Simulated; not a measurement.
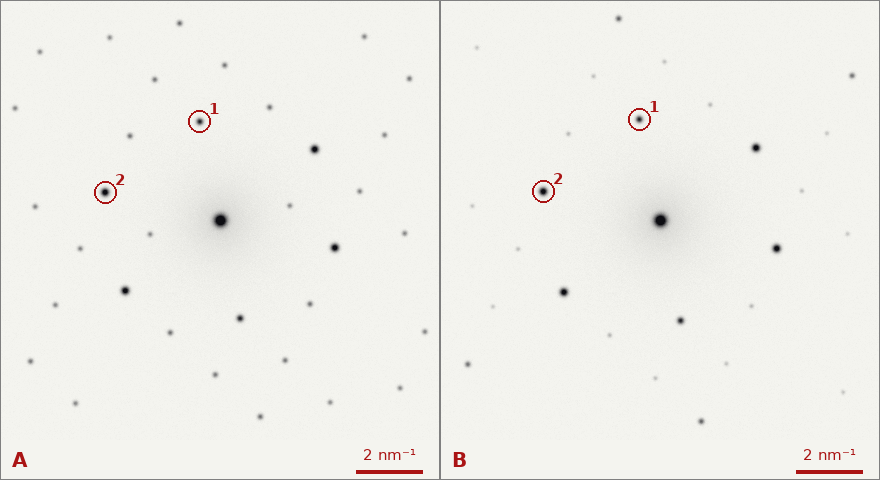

Kinematic electron diffraction patterns (120 kV, B = 0.5 Å², same scale) along [100] of the run's own cell, for the start and the end of one relaxation of Sn3H2 with the program, DFT PBE, scalar-relativistic, plane waves, PAW. k mesh 6×6×6. The start is a generated model structure, and the relaxation ends in the nearest stationary point of its symmetry, not necessarily the ground state. Spot 1 is 0 -1 1 and spot 2 is 0 -2 -1 in both.

Start structure:

```yaml
crystal:
  lattice:
    - [3.26644, 1.88588, 5.26432]
    - [-3.26644, 1.88588, 5.26432]
    - [0.00000, -3.77176, 5.26432]
  atoms:
    - { symbol: Sn, position: [0.11330, 0.38670, 0.75000] }
    - { symbol: Sn, position: [0.75000, 0.11330, 0.38670] }
    - { symbol: Sn, position: [0.38670, 0.75000, 0.11330] }
    - { symbol: Sn, position: [0.88670, 0.61330, 0.25000] }
    - { symbol: Sn, position: [0.25000, 0.88670, 0.61330] }
    - { symbol: Sn, position: [0.61330, 0.25000, 0.88670] }
    - { symbol: H, position: [0.89417, 0.89417, 0.89417] }
    - { symbol: H, position: [0.60583, 0.60583, 0.60583] }
    - { symbol: H, position: [0.10583, 0.10583, 0.10583] }
    - { symbol: H, position: [0.39417, 0.39417, 0.39417] }
```

Which pattern belongs to the start structure, and which to the relaxed one?

A is the start: its cell gives d(1) = 3.266 Å, d(2) = 2.776 Å and an angle of 64.9°. B is the relaxed structure, with d(1) = 3.192 Å (-2.3 %), d(2) = 2.730 Å (-1.7 %) and 64.7°.

Name reflections whose intensity changes strongly on relaxation.

0 1 1 fades out of sight.

What did the relaxation do to the structure and the energy?

The volume changed by -4.5 % to 18.59 Å³ an atom; with the mean shift removed, the atoms moved by up to 0.42 Å relative to the cell; the space group stayed R-3c (No. 167); the free energy fell by 26 meV an atom. Relaxed cell: a = 6.429 Å, b = 6.429 Å, c = 6.429 Å, α = 59.53°, β = 59.53°, γ = 59.53°.

Time and hardware: the PBE cell relaxation behind this (10 atoms in its input) needed 87 s of wall time on one thread of Intel Xeon 6975P-C (Granite Rapids), with a peak memory of 0.6 GiB. Command: `dft run input.yaml --threads 1 --pin off --max-ram 2560MiB --backend cpu --events-out ev --progress --plain --runs-dir out`. The host was shared, and the program was a development build.
